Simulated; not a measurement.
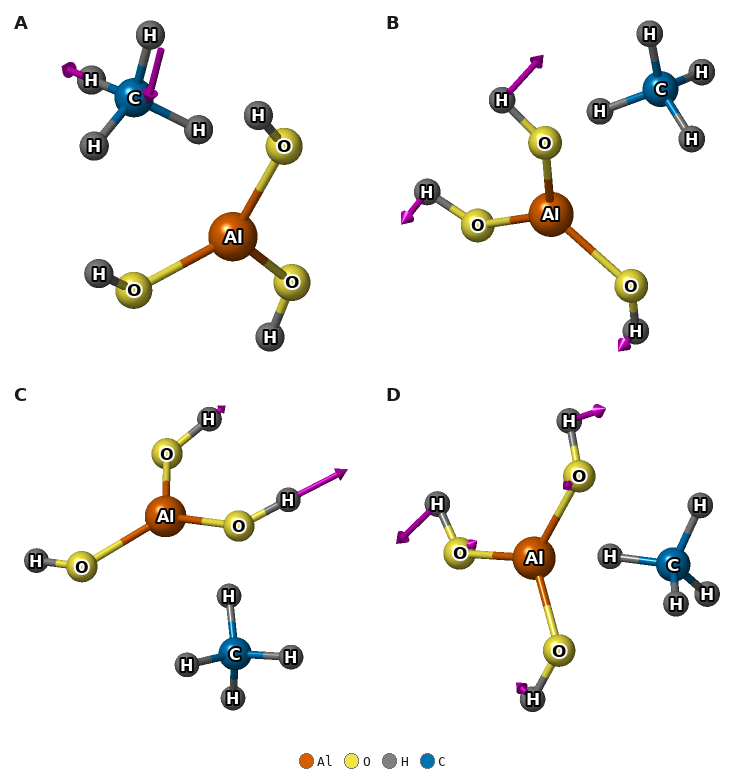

4 normal modes of one molecule or complex, as arrows. Harmonic vibrations computed with RKS PBE0-D4/def2-TZVP at a stationary point of the same level.

**Match the panels to the wavenumbers 205 cm⁻¹, 631 cm⁻¹, 3179 cm⁻¹, 3987 cm⁻¹.**

A: 3179 cm⁻¹, out-of-phase stretching of 2 C–H bonds
B: 205 cm⁻¹
C: 3987 cm⁻¹, O–H stretching
D: 631 cm⁻¹

Timing: the PBE0-D4/def2-TZVP vibrational analysis behind this (12 atoms in its input) took 81 s on 8 threads of Intel Xeon at 2.6 GHz. The host was shared, and the program was a development build.
